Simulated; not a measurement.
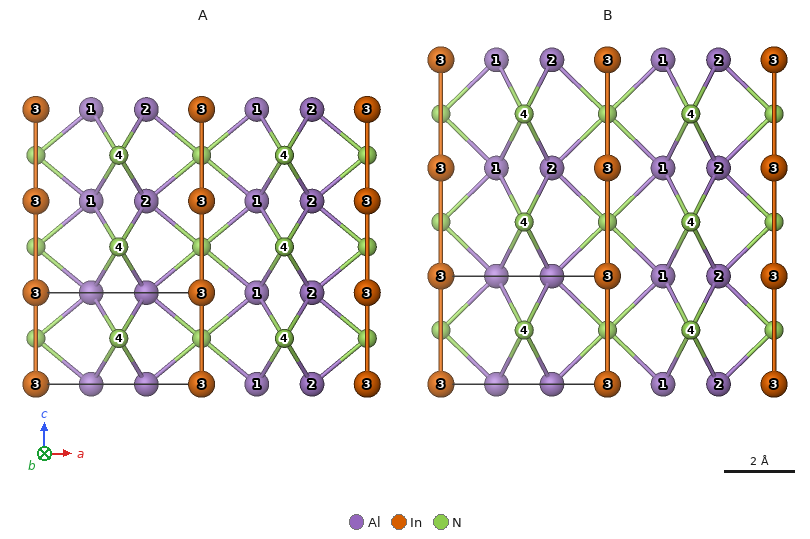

Two geometries of solid Al2InN3 (a generated structure, set up in P6/mmm) (coarse preliminary run), drawn at one scale. One is the start of a relaxation, the other its converged end. The picture is a ball-and-stick view of the cell of the calculation, repeated 2 × 1 × 3 with one cell outlined, seen along the b axis.

All numbers below come from DFT PBE, scalar-relativistic, plane waves, PAW. Set-up: plane-wave cutoff 420 eV; k-point mesh 6 × 6 × 6; occupations gaussian; smearing width 0.1 eV; collinear spin; cell and atoms relaxed; force threshold 0.04 eV/Å; at most 70 steps.

Which one is relaxed?

Answer. Structure A is the relaxed one. No atom moves by more than 0.005 Å relative to the cell. Cell: a = b 5.512 → 5.483 Å (−0.5 %), c 3.099 → 2.625 Å (−15.3 %). Volume −16.2 %. Near-neighbour distances that change, for instance: In–In 3.099 → 2.625 Å, Al–N 2.221 → 2.056 Å. Among the angles between lasting bonds that change: Al–N–Al 91.5° → 100.7°, Al–N–Al 88.5° → 79.3°, N–Al–N 88.5° → 79.3°. The space group stays P6/mmm (No. 191). The energy falls by 1.662 eV per cell of the calculation in 6 accepted moves (8 points after the start). All forces vanish by symmetry, so only the cell relaxes. The pressure goes from −19.29 to 0.07 GPa. At 2 points the geometry stayed and the basis and grid were re-selected for the new cell (energy shift of 10.2 meV per cell of the calculation at most each time). The program noted that the starting moments weren't kept. The run may lie on a higher electronic state than the lowest, so the end point isn't shown to be the ground-state structure. The run took 3.6 min on 1 thread of AMD EPYC (Zen 3) (shared host), peak memory 0.56 GiB.
